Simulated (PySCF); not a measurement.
Input

```
{"job": {"kind": "nmr", "xc": "PBE0", "basis": "pcSseg-1"}, "charge": 0, "multiplicity": 1}
C     -2.193571     0.030748    -0.153728
B     -0.941350    -0.944092    -0.013623
O      0.173470    -0.520065     0.507640
B      1.275856    -0.044711     0.998351
B      2.486843     0.692092     0.047587
Cl     2.481796     2.386307    -0.286891
Cl     3.836719    -0.185387    -0.574142
H     -1.985995     1.034346     0.208338
H     -2.508304     0.106523    -1.192199
H     -3.048453    -0.354813     0.397808
H     -1.005074    -2.066016    -0.374649
H      1.429261    -0.135619     2.174201
```

Run with:

```sh
OMP_NUM_THREADS=1 python probes_run.py task.json out
```

Geometry: GFN2-xTB.

All numbers below come from PBE0/pcSseg-1, SCF density, gas phase, non-relativistic (PySCF).

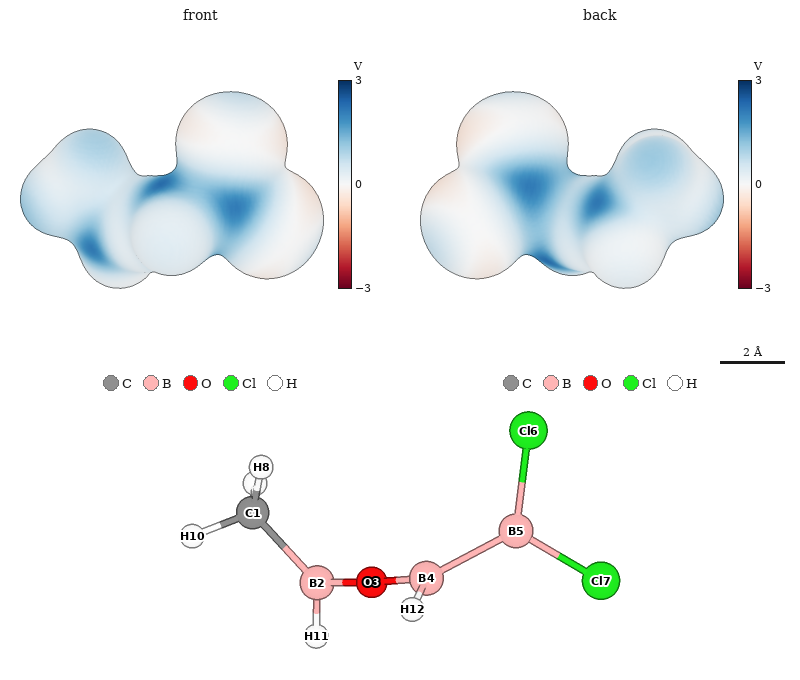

CH5B3Cl2O (SMILES CBOBB(Cl)Cl). The electrostatic potential painted on the density surface at 0.004 e/bohr³, seen from the front and from behind; the colour scale runs from red (negative) to blue (positive). The bare structure is drawn below in the same view.

Q: Which sites attract a positive test charge, and which a negative one?

A: A positive charge is drawn to the negative regions and a negative charge to the positive ones. The most negative region (about −0.3 V, or −7 kcal/mol for a unit charge) lies over Cl6 and Cl7, the most positive (about +2.1 V, or +48 kcal/mol for a unit charge) over B2, B4 and B5. Cl6 shows a σ-hole: about +0.6 V, or +14 kcal/mol for a unit charge at the tip opposite its bond, against about 0.0 V on its flanks. Cl7 shows a σ-hole: about +0.6 V, or +14 kcal/mol for a unit charge at the tip opposite its bond, against about −0.1 V on its flanks.

Q: How polar is the molecule by this calculation?

A: Its dipole moment is 1.21 D.

Timing: the PBE0/pcSseg-1 NMR shielding run behind this (12 atoms in its input) took 44 s of wall time on one thread of Arm Neoverse N1, with a peak memory of 0.72 GiB. The host was shared with other jobs.
